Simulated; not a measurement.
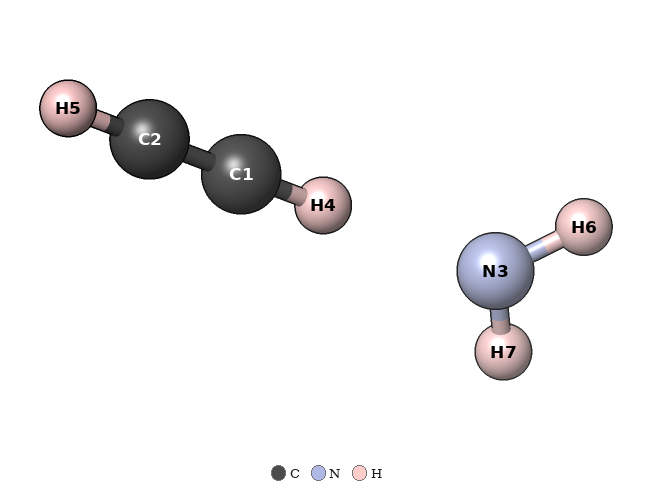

The species is neutral and a spin doublet. Computed geometry: PBE0-D4/def2-TZVP optimisation.

Which atoms are bonded, and how long are the bonds?

```json
{"bond": "C1–C2", "length (Å)": "1.199"}
{"bond": "C1–H4", "length (Å)": "1.073"}
{"bond": "C2–H5", "length (Å)": "1.064"}
{"bond": "N3–H6", "length (Å)": "1.025"}
{"bond": "N3–H7", "length (Å)": "1.025"}
```

The PBE0-D4/def2-TZVP run behind this (7 atoms in its input) took 74 s (wall time) on 2 threads of Arm Neoverse V1. The host was shared, and the program was a development build.
